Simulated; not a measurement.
Run report: BNH$_{4}$, molecular dynamics (part 1 of 4)

- system: BNH$_{4}$
- method: RKS PBE0/def2-SVP

It belongs to a series of runs on one base structure; here: dynamics from the highest image of the converged band. Figures and captions count atoms from 1; the log counts them from 0 in places.

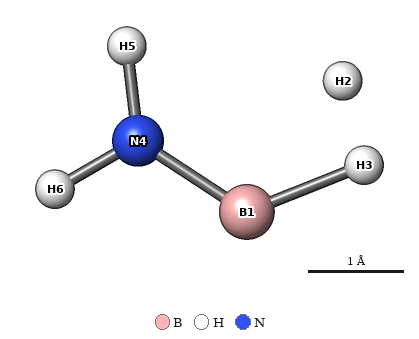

*The input geometry (ball-and-stick view, seen on its broad side; atoms are numbered from 1 in the order of the input).*

Bond lengths as drawn: B–H 1.33 Å, B–N 1.39 Å and H–N 1.01 Å.

### The input
```yaml
crystal:
  periodic: [false, false, false]
  atoms:
    - { symbol: B, position_ang: [0.249815, 0.372422, -0.594513] }
    - { symbol: H, position_ang: [0.38961, -0.387615, 0.929859] }
    - { symbol: H, position_ang: [1.034473, 0.053388, 0.434887] }
    - { symbol: "N", position_ang: [-1.09718, 0.052159, -0.70653] }
    - { symbol: H, position_ang: [-1.707289, -0.450385, -0.075554] }
    - { symbol: H, position_ang: [-1.571331, 0.360032, -1.54805] }
basis:
  gaussian: { orbitals: def2-SVP }
hamiltonian:
  xc: pbe0
md:
  timestep: 0.5
  n_steps: 200
  ensemble: nve
  temperature: 300.0
  initial_velocities: maxwell_boltzmann
  seed: 3569
```

Launched with:
```bash
dft run input.yaml --threads 1 --pin off --max-ram 2048MiB --backend cpu --events-out ev --progress --plain --runs-dir out
```

### What the program printed
```
Engine: dft, x86_64-unknown-linux-gnu
Functional definition: PBE0
  parameter a = 0.25
  parameter kappa = 0.804
  parameter beta = 0.06672455060314922
  exchange = (1 - a)*pbe_x(kappa = kappa, mu = beta*pi^2/3) + a*exact_x
  correlation = pbe_c(beta = beta)
547 factors; integrals over basis functions are off by at most 3.8e-4 eV
mean field evaluation 1: about -2219.6767 eV, gradient 4.4e1 eV
mean field evaluation 2: about -2215.4059 eV, gradient 6.0e1 eV
mean field evaluation 4: about -2223.7165 eV, gradient 1.6e0 eV
mean field evaluation 8: about -2223.7233 eV, gradient 1.2e-2 eV
mean field -2223.72326044 eV, -81.7203225273 hartree, gradient 3.9e-5 eV, S^2 0.000000; 0 other end points of the search recorded, 0 dependent functions left out
the calculation of the forces begins
reference -2223.72328182 eV, -81.7203233130 hartree; 8, 8 occupied and 40, 40 virtual orbitals, 547 factors
md step     0: t =     0.00 fs  T =   300.0 K  F+E_penalty+E_count = -2223.72326044 eV  E_kin = 0.155112 eV  conserved = -2223.56814844 eV  (23 SCF iters)
these checks for a lower state are left out or cut short: starts, cluster_reference, orbital_swaps, neighbouring_geometries, increment
547 factors; integrals over basis functions are off by at most 3.7e-4 eV
mean field evaluation 16: about -2223.7219 eV, gradient 1.3e-3 eV
mean field -2223.71999637 eV, -81.7202025749 hartree, gradient 6.2e-5 eV, S^2 0.000000; 0 other end points of the search recorded, 0 dependent functions left out
the calculation of the forces begins
reference -2223.72001774 eV, -81.7202033605 hartree; 8, 8 occupied and 40, 40 virtual orbitals, 547 factors
md step     1: t =     0.50 fs  T =   293.8 K  F+E_penalty+E_count = -2223.71999637 eV  E_kin = 0.151891 eV  conserved = -2223.56810542 eV  (24 SCF iters)
[... from here on the SCF iterations and repeated set-up lines of each step are left out, up to the last step ...]
md step     2: t =     1.00 fs  T =   276.4 K  F+E_penalty+E_count = -2223.71089391 eV  E_kin = 0.142907 eV  conserved = -2223.56798729 eV  (24 SCF iters)
md step     3: t =     1.50 fs  T =   251.4 K  F+E_penalty+E_count = -2223.69780956 eV  E_kin = 0.129975 eV  conserved = -2223.56783440 eV  (25 SCF iters)
md step     4: t =     2.00 fs  T =   223.3 K  F+E_penalty+E_count = -2223.68314754 eV  E_kin = 0.115455 eV  conserved = -2223.56769240 eV  (24 SCF iters)
md step     5: t =     2.50 fs  T =   196.4 K  F+E_penalty+E_count = -2223.66914351 eV  E_kin = 0.101547 eV  conserved = -2223.56759692 eV  (25 SCF iters)
md step     6: t =     3.00 fs  T =   173.5 K  F+E_penalty+E_count = -2223.65729724 eV  E_kin = 0.089732 eV  conserved = -2223.56756538 eV  (25 SCF iters)
md step     7: t =     3.50 fs  T =   155.7 K  F+E_penalty+E_count = -2223.64809612 eV  E_kin = 0.080502 eV  conserved = -2223.56759369 eV  (21 SCF iters)
md step     8: t =     4.00 fs  T =   142.0 K  F+E_penalty+E_count = -2223.64108753 eV  E_kin = 0.073431 eV  conserved = -2223.56765684 eV  (25 SCF iters)
md step     9: t =     4.50 fs  T =   130.7 K  F+E_penalty+E_count = -2223.63528235 eV  E_kin = 0.067567 eV  conserved = -2223.56771544 eV  (24 SCF iters)
md step    10: t =     5.00 fs  T =   120.0 K  F+E_penalty+E_count = -2223.62978079 eV  E_kin = 0.062052 eV  conserved = -2223.56772873 eV  (24 SCF iters)
md step    11: t =     5.50 fs  T =   109.7 K  F+E_penalty+E_count = -2223.62440277 eV  E_kin = 0.056728 eV  conserved = -2223.56767441 eV  (24 SCF iters)
md step    12: t =     6.00 fs  T =   101.4 K  F+E_penalty+E_count = -2223.62001666 eV  E_kin = 0.052451 eV  conserved = -2223.56756594 eV  (21 SCF iters)
md step    13: t =     6.50 fs  T =    98.3 K  F+E_penalty+E_count = -2223.61830504 eV  E_kin = 0.050849 eV  conserved = -2223.56745556 eV  (21 SCF iters)
md step    14: t =     7.00 fs  T =   103.6 K  F+E_penalty+E_count = -2223.62095458 eV  E_kin = 0.053545 eV  conserved = -2223.56740940 eV  (22 SCF iters)
md step    15: t =     7.50 fs  T =   118.3 K  F+E_penalty+E_count = -2223.62865168 eV  E_kin = 0.061185 eV  conserved = -2223.56746693 eV  (21 SCF iters)
md step    16: t =     8.00 fs  T =   141.0 K  F+E_penalty+E_count = -2223.64049101 eV  E_kin = 0.072878 eV  conserved = -2223.56761334 eV  (21 SCF iters)
md step    17: t =     8.50 fs  T =   167.1 K  F+E_penalty+E_count = -2223.65420378 eV  E_kin = 0.086416 eV  conserved = -2223.56778799 eV  (24 SCF iters)
md step    18: t =     9.00 fs  T =   191.8 K  F+E_penalty+E_count = -2223.66707951 eV  E_kin = 0.099158 eV  conserved = -2223.56792181 eV  (24 SCF iters)
md step    19: t =     9.50 fs  T =   210.9 K  F+E_penalty+E_count = -2223.67702790 eV  E_kin = 0.109054 eV  conserved = -2223.56797353 eV  (22 SCF iters)
md step    20: t =    10.00 fs  T =   223.0 K  F+E_penalty+E_count = -2223.68323042 eV  E_kin = 0.115288 eV  conserved = -2223.56794282 eV  (24 SCF iters)
md step    21: t =    10.50 fs  T =   228.8 K  F+E_penalty+E_count = -2223.68616722 eV  E_kin = 0.118307 eV  conserved = -2223.56786016 eV  (24 SCF iters)
md step    22: t =    11.00 fs  T =   230.9 K  F+E_penalty+E_count = -2223.68715484 eV  E_kin = 0.119388 eV  conserved = -2223.56776732 eV  (24 SCF iters)
md step    23: t =    11.50 fs  T =   232.1 K  F+E_penalty+E_count = -2223.68768909 eV  E_kin = 0.119988 eV  conserved = -2223.56770070 eV  (24 SCF iters)
md step    24: t =    12.00 fs  T =   234.4 K  F+E_penalty+E_count = -2223.68886268 eV  E_kin = 0.121182 eV  conserved = -2223.56768097 eV  (24 SCF iters)
md step    25: t =    12.50 fs  T =   238.5 K  F+E_penalty+E_count = -2223.69102870 eV  E_kin = 0.123319 eV  conserved = -2223.56770920 eV  (24 SCF iters)
md step    26: t =    13.00 fs  T =   243.7 K  F+E_penalty+E_count = -2223.69378066 eV  E_kin = 0.126013 eV  conserved = -2223.56776730 eV  (24 SCF iters)
md step    27: t =    13.50 fs  T =   248.4 K  F+E_penalty+E_count = -2223.69624348 eV  E_kin = 0.128421 eV  conserved = -2223.56782249 eV  (24 SCF iters)
md step    28: t =    14.00 fs  T =   251.0 K  F+E_penalty+E_count = -2223.69759757 eV  E_kin = 0.129761 eV  conserved = -2223.56783697 eV  (24 SCF iters)
md step    29: t =    14.50 fs  T =   251.2 K  F+E_penalty+E_count = -2223.69767292 eV  E_kin = 0.129889 eV  conserved = -2223.56778363 eV  (24 SCF iters)
md step    30: t =    15.00 fs  T =   250.8 K  F+E_penalty+E_count = -2223.69736093 eV  E_kin = 0.129697 eV  conserved = -2223.56766401 eV  (23 SCF iters)
md step    31: t =    15.50 fs  T =   253.5 K  F+E_penalty+E_count = -2223.69856955 eV  E_kin = 0.131052 eV  conserved = -2223.56751804 eV  (24 SCF iters)
md step    32: t =    16.00 fs  T =   263.4 K  F+E_penalty+E_count = -2223.70358897 eV  E_kin = 0.136176 eV  conserved = -2223.56741249 eV  (23 SCF iters)
md step    33: t =    16.50 fs  T =   283.6 K  F+E_penalty+E_count = -2223.71406292 eV  E_kin = 0.146657 eV  conserved = -2223.56740590 eV  (20 SCF iters)
md step    34: t =    17.00 fs  T =   314.5 K  F+E_penalty+E_count = -2223.73009873 eV  E_kin = 0.162588 eV  conserved = -2223.56751111 eV  (23 SCF iters)
md step    35: t =    17.50 fs  T =   352.8 K  F+E_penalty+E_count = -2223.75007682 eV  E_kin = 0.182393 eV  conserved = -2223.56768408 eV  (23 SCF iters)
md step    36: t =    18.00 fs  T =   393.5 K  F+E_penalty+E_count = -2223.77132017 eV  E_kin = 0.203470 eV  conserved = -2223.56785030 eV  (23 SCF iters)
md step    37: t =    18.50 fs  T =   431.8 K  F+E_penalty+E_count = -2223.79123142 eV  E_kin = 0.223284 eV  conserved = -2223.56794781 eV  (24 SCF iters)
md step    38: t =    19.00 fs  T =   464.8 K  F+E_penalty+E_count = -2223.80825434 eV  E_kin = 0.240298 eV  conserved = -2223.56795616 eV  (22 SCF iters)
md step    39: t =    19.50 fs  T =   491.9 K  F+E_penalty+E_count = -2223.82221173 eV  E_kin = 0.254314 eV  conserved = -2223.56789742 eV  (23 SCF iters)
md step    40: t =    20.00 fs  T =   514.8 K  F+E_penalty+E_count = -2223.83398202 eV  E_kin = 0.266164 eV  conserved = -2223.56781811 eV  (23 SCF iters)
md step    41: t =    20.50 fs  T =   535.8 K  F+E_penalty+E_count = -2223.84478463 eV  E_kin = 0.277019 eV  conserved = -2223.56776560 eV  (25 SCF iters)
md step    42: t =    21.00 fs  T =   556.4 K  F+E_penalty+E_count = -2223.85543800 eV  E_kin = 0.287668 eV  conserved = -2223.56776981 eV  (24 SCF iters)
md step    43: t =    21.50 fs  T =   576.5 K  F+E_penalty+E_count = -2223.86588571 eV  E_kin = 0.298053 eV  conserved = -2223.56783316 eV  (24 SCF iters)
md step    44: t =    22.00 fs  T =   594.2 K  F+E_penalty+E_count = -2223.87515662 eV  E_kin = 0.307227 eV  conserved = -2223.56792917 eV  (24 SCF iters)
md step    45: t =    22.50 fs  T =   606.9 K  F+E_penalty+E_count = -2223.88177766 eV  E_kin = 0.313766 eV  conserved = -2223.56801148 eV  (24 SCF iters)
md step    46: t =    23.00 fs  T =   612.1 K  F+E_penalty+E_count = -2223.88449449 eV  E_kin = 0.316462 eV  conserved = -2223.56803261 eV  (24 SCF iters)
md step    47: t =    23.50 fs  T =   609.3 K  F+E_penalty+E_count = -2223.88300147 eV  E_kin = 0.315034 eV  conserved = -2223.56796777 eV  (24 SCF iters)
md step    48: t =    24.00 fs  T =   600.5 K  F+E_penalty+E_count = -2223.87831529 eV  E_kin = 0.310484 eV  conserved = -2223.56783122 eV  (24 SCF iters)
md step    49: t =    24.50 fs  T =   589.7 K  F+E_penalty+E_count = -2223.87255066 eV  E_kin = 0.304878 eV  conserved = -2223.56767242 eV  (24 SCF iters)
md step    50: t =    25.00 fs  T =   581.4 K  F+E_penalty+E_count = -2223.86816358 eV  E_kin = 0.300613 eV  conserved = -2223.56755055 eV  (24 SCF iters)
md step    51: t =    25.50 fs  T =   579.3 K  F+E_penalty+E_count = -2223.86704322 eV  E_kin = 0.299539 eV  conserved = -2223.56750443 eV  (24 SCF iters)
md step    52: t =    26.00 fs  T =   584.8 K  F+E_penalty+E_count = -2223.86991762 eV  E_kin = 0.302384 eV  conserved = -2223.56753397 eV  (24 SCF iters)
md step    53: t =    26.50 fs  T =   597.1 K  F+E_penalty+E_count = -2223.87634614 eV  E_kin = 0.308740 eV  conserved = -2223.56760573 eV  (24 SCF iters)
md step    54: t =    27.00 fs  T =   614.2 K  F+E_penalty+E_count = -2223.88522310 eV  E_kin = 0.317548 eV  conserved = -2223.56767551 eV  (25 SCF iters)
md step    55: t =    27.50 fs  T =   633.9 K  F+E_penalty+E_count = -2223.89545299 eV  E_kin = 0.327740 eV  conserved = -2223.56771327 eV  (25 SCF iters)
md step    56: t =    28.00 fs  T =   655.1 K  F+E_penalty+E_count = -2223.90641911 eV  E_kin = 0.338703 eV  conserved = -2223.56771575 eV  (25 SCF iters)
md step    57: t =    28.50 fs  T =   677.6 K  F+E_penalty+E_count = -2223.91804798 eV  E_kin = 0.350346 eV  conserved = -2223.56770217 eV  (22 SCF iters)
md step    58: t =    29.00 fs  T =   701.7 K  F+E_penalty+E_count = -2223.93052688 eV  E_kin = 0.362828 eV  conserved = -2223.56769910 eV  (25 SCF iters)
md step    59: t =    29.50 fs  T =   727.6 K  F+E_penalty+E_count = -2223.94390398 eV  E_kin = 0.376180 eV  conserved = -2223.56772370 eV  (24 SCF iters)
md step    60: t =    30.00 fs  T =   754.4 K  F+E_penalty+E_count = -2223.95782780 eV  E_kin = 0.390054 eV  conserved = -2223.56777335 eV  (24 SCF iters)
md step    61: t =    30.50 fs  T =   780.9 K  F+E_penalty+E_count = -2223.97158087 eV  E_kin = 0.403752 eV  conserved = -2223.56782838 eV  (24 SCF iters)
md step    62: t =    31.00 fs  T =   805.5 K  F+E_penalty+E_count = -2223.98436795 eV  E_kin = 0.416501 eV  conserved = -2223.56786710 eV  (24 SCF iters)
md step    63: t =    31.50 fs  T =   827.3 K  F+E_penalty+E_count = -2223.99562421 eV  E_kin = 0.427738 eV  conserved = -2223.56788590 eV  (24 SCF iters)
md step    64: t =    32.00 fs  T =   845.5 K  F+E_penalty+E_count = -2224.00505598 eV  E_kin = 0.437152 eV  conserved = -2223.56790365 eV  (24 SCF iters)
md step    65: t =    32.50 fs  T =   859.5 K  F+E_penalty+E_count = -2224.01236108 eV  E_kin = 0.444421 eV  conserved = -2223.56794034 eV  (24 SCF iters)
md step    66: t =    33.00 fs  T =   868.3 K  F+E_penalty+E_count = -2224.01695410 eV  E_kin = 0.448968 eV  conserved = -2223.56798593 eV  (24 SCF iters)
md step    67: t =    33.50 fs  T =   870.6 K  F+E_penalty+E_count = -2224.01812742 eV  E_kin = 0.450127 eV  conserved = -2223.56800025 eV  (24 SCF iters)
md step    68: t =    34.00 fs  T =   865.9 K  F+E_penalty+E_count = -2224.01564661 eV  E_kin = 0.447698 eV  conserved = -2223.56794848 eV  (24 SCF iters)
md step    69: t =    34.50 fs  T =   855.7 K  F+E_penalty+E_count = -2224.01026277 eV  E_kin = 0.442426 eV  conserved = -2223.56783674 eV  (24 SCF iters)
md step    70: t =    35.00 fs  T =   843.1 K  F+E_penalty+E_count = -2224.00363454 eV  E_kin = 0.435926 eV  conserved = -2223.56770882 eV  (24 SCF iters)
md step    71: t =    35.50 fs  T =   831.8 K  F+E_penalty+E_count = -2223.99768710 eV  E_kin = 0.430073 eV  conserved = -2223.56761406 eV  (24 SCF iters)
md step    72: t =    36.00 fs  T =   824.5 K  F+E_penalty+E_count = -2223.99386607 eV  E_kin = 0.426287 eV  conserved = -2223.56757953 eV  (24 SCF iters)
md step    73: t =    36.50 fs  T =   822.2 K  F+E_penalty+E_count = -2223.99271074 eV  E_kin = 0.425108 eV  conserved = -2223.56760311 eV  (24 SCF iters)
md step    74: t =    37.00 fs  T =   824.3 K  F+E_penalty+E_count = -2223.99387116 eV  E_kin = 0.426209 eV  conserved = -2223.56766184 eV  (24 SCF iters)
md step    75: t =    37.50 fs  T =   829.2 K  F+E_penalty+E_count = -2223.99646809 eV  E_kin = 0.428747 eV  conserved = -2223.56772086 eV  (24 SCF iters)
md step    76: t =    38.00 fs  T =   835.3 K  F+E_penalty+E_count = -2223.99964645 eV  E_kin = 0.431903 eV  conserved = -2223.56774316 eV  (22 SCF iters)
md step    77: t =    38.50 fs  T =   842.2 K  F+E_penalty+E_count = -2224.00315038 eV  E_kin = 0.435445 eV  conserved = -2223.56770508 eV  (24 SCF iters)
md step    78: t =    39.00 fs  T =   851.1 K  F+E_penalty+E_count = -2224.00766246 eV  E_kin = 0.440045 eV  conserved = -2223.56761743 eV  (24 SCF iters)
md step    79: t =    39.50 fs  T =   864.6 K  F+E_penalty+E_count = -2224.01459199 eV  E_kin = 0.447056 eV  conserved = -2223.56753551 eV  (24 SCF iters)
md step    80: t =    40.00 fs  T =   885.2 K  F+E_penalty+E_count = -2224.02519977 eV  E_kin = 0.457666 eV  conserved = -2223.56753337 eV  (24 SCF iters)
md step    81: t =    40.50 fs  T =   912.5 K  F+E_penalty+E_count = -2224.03946867 eV  E_kin = 0.471820 eV  conserved = -2223.56764910 eV  (24 SCF iters)
md step    82: t =    41.00 fs  T =   943.2 K  F+E_penalty+E_count = -2224.05554168 eV  E_kin = 0.487696 eV  conserved = -2223.56784576 eV  (24 SCF iters)
md step    83: t =    41.50 fs  T =   971.4 K  F+E_penalty+E_count = -2224.07028888 eV  E_kin = 0.502257 eV  conserved = -2223.56803223 eV  (24 SCF iters)
md step    84: t =    42.00 fs  T =   991.4 K  F+E_penalty+E_count = -2224.08070085 eV  E_kin = 0.512577 eV  conserved = -2223.56812432 eV  (24 SCF iters)
md step    85: t =    42.50 fs  T =  1000.1 K  F+E_penalty+E_count = -2224.08518773 eV  E_kin = 0.517092 eV  conserved = -2223.56809605 eV  (24 SCF iters)
md step    86: t =    43.00 fs  T =   998.1 K  F+E_penalty+E_count = -2224.08402030 eV  E_kin = 0.516037 eV  conserved = -2223.56798337 eV  (24 SCF iters)
md step    87: t =    43.50 fs  T =   988.2 K  F+E_penalty+E_count = -2224.07881617 eV  E_kin = 0.510962 eV  conserved = -2223.56785450 eV  (24 SCF iters)
md step    88: t =    44.00 fs  T =   974.3 K  F+E_penalty+E_count = -2224.07150737 eV  E_kin = 0.503736 eV  conserved = -2223.56777121 eV  (25 SCF iters)
md step    89: t =    44.50 fs  T =   958.6 K  F+E_penalty+E_count = -2224.06338606 eV  E_kin = 0.495626 eV  conserved = -2223.56776054 eV  (25 SCF iters)
md step    90: t =    45.00 fs  T =   941.6 K  F+E_penalty+E_count = -2224.05467552 eV  E_kin = 0.486870 eV  conserved = -2223.56780553 eV  (25 SCF iters)
md step    91: t =    45.50 fs  T =   922.4 K  F+E_penalty+E_count = -2224.04477936 eV  E_kin = 0.476924 eV  conserved = -2223.56785568 eV  (25 SCF iters)
md step    92: t =    46.00 fs  T =   899.7 K  F+E_penalty+E_count = -2224.03304843 eV  E_kin = 0.465195 eV  conserved = -2223.56785340 eV  (25 SCF iters)
md step    93: t =    46.50 fs  T =   874.0 K  F+E_penalty+E_count = -2224.01964697 eV  E_kin = 0.451878 eV  conserved = -2223.56776934 eV  (25 SCF iters)
md step    94: t =    47.00 fs  T =   847.8 K  F+E_penalty+E_count = -2224.00597281 eV  E_kin = 0.438344 eV  conserved = -2223.56762903 eV  (25 SCF iters)
md step    95: t =    47.50 fs  T =   825.4 K  F+E_penalty+E_count = -2223.99424751 eV  E_kin = 0.426744 eV  conserved = -2223.56750341 eV  (22 SCF iters)
md step    96: t =    48.00 fs  T =   810.3 K  F+E_penalty+E_count = -2223.98643734 eV  E_kin = 0.418978 eV  conserved = -2223.56745927 eV  (25 SCF iters)
md step    97: t =    48.50 fs  T =   804.1 K  F+E_penalty+E_count = -2223.98325557 eV  E_kin = 0.415749 eV  conserved = -2223.56750652 eV  (25 SCF iters)
md step    98: t =    49.00 fs  T =   805.4 K  F+E_penalty+E_count = -2223.98400881 eV  E_kin = 0.416413 eV  conserved = -2223.56759623 eV  (25 SCF iters)
md step    99: t =    49.50 fs  T =   811.6 K  F+E_penalty+E_count = -2223.98732242 eV  E_kin = 0.419655 eV  conserved = -2223.56766777 eV  (22 SCF iters)
md step   100: t =    50.00 fs  T =   820.8 K  F+E_penalty+E_count = -2223.99206656 eV  E_kin = 0.424374 eV  conserved = -2223.56769272 eV  (22 SCF iters)
md step   101: t =    50.50 fs  T =   831.9 K  F+E_penalty+E_count = -2223.99780920 eV  E_kin = 0.430125 eV  conserved = -2223.56768379 eV  (22 SCF iters)
md step   102: t =    51.00 fs  T =   845.1 K  F+E_penalty+E_count = -2224.00464680 eV  E_kin = 0.436973 eV  conserved = -2223.56767351 eV  (22 SCF iters)
md step   103: t =    51.50 fs  T =   860.7 K  F+E_penalty+E_count = -2224.01270446 eV  E_kin = 0.445013 eV  conserved = -2223.56769136 eV  (22 SCF iters)
md step   104: t =    52.00 fs  T =   877.9 K  F+E_penalty+E_count = -2224.02166586 eV  E_kin = 0.453915 eV  conserved = -2223.56775039 eV  (22 SCF iters)
md step   105: t =    52.50 fs  T =   894.9 K  F+E_penalty+E_count = -2224.03056369 eV  E_kin = 0.462722 eV  conserved = -2223.56784177 eV  (22 SCF iters)
md step   106: t =    53.00 fs  T =   909.0 K  F+E_penalty+E_count = -2224.03792691 eV  E_kin = 0.469991 eV  conserved = -2223.56793542 eV  (22 SCF iters)
md step   107: t =    53.50 fs  T =   917.3 K  F+E_penalty+E_count = -2224.04226582 eV  E_kin = 0.474275 eV  conserved = -2223.56799056 eV  (22 SCF iters)
md step   108: t =    54.00 fs  T =   918.2 K  F+E_penalty+E_count = -2224.04270893 eV  E_kin = 0.474729 eV  conserved = -2223.56797955 eV  (23 SCF iters)
md step   109: t =    54.50 fs  T =   911.9 K  F+E_penalty+E_count = -2224.03941195 eV  E_kin = 0.471497 eV  conserved = -2223.56791447 eV  (22 SCF iters)
```

Time and hardware: the PBE0/def2-SVP dynamics run behind this (6 atoms in its input) needed 1.8 min on one thread of Intel Xeon Platinum 8488C (Sapphire Rapids), with a peak memory of 0.11 GiB. The host was shared, and the program was a development build.
